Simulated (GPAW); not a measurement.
# Electron transmission: Pd chain with one Zn atom in line

The transmission of a Pd chain with one Zn atom in line, at zero bias (PBE in GPAW, DZP basis). The grey steps count the channels that the perfect lead has open at each energy, the most that could pass. The atoms stand where they were built, without relaxation. Both spins are treated alike.

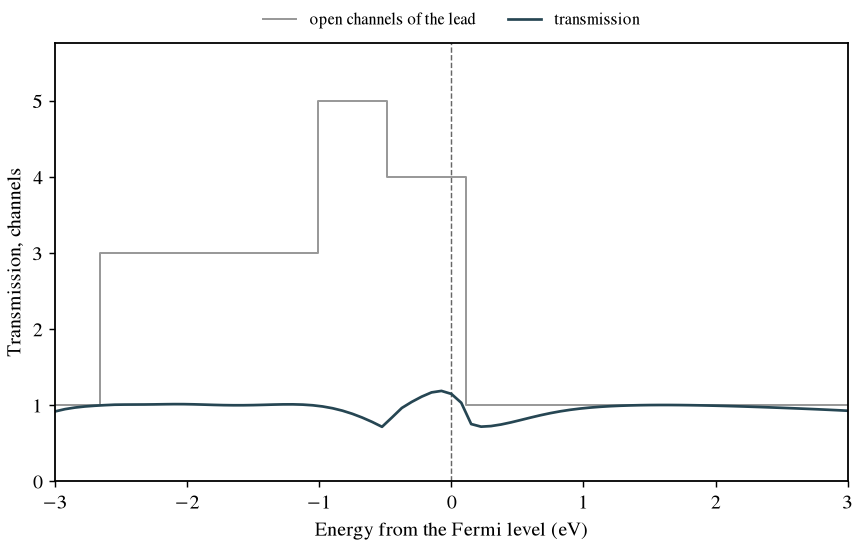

At the Fermi level the lead offers four channels for each spin, of which 1.14 get through. That makes a conductance of 1.14 G₀ (G₀ = 2e²/h) at low temperature; averaged over the energies that count at 300 K it is 1.12 G₀. From 1.0 to 2.6 eV over 95 % of what the lead offers passes. The leads are straight, evenly spaced chains, which a free chain of such atoms needn't be.

Values given without a source come from calculations.

The run (GPAW, transmission, PBE, LCAO, ZnPd14, 15 atoms, k-mesh 1×1×2, basis dzp, transverse mesh 1×1) took 6.6 min on 1 thread of Arm Neoverse N1, shared host.
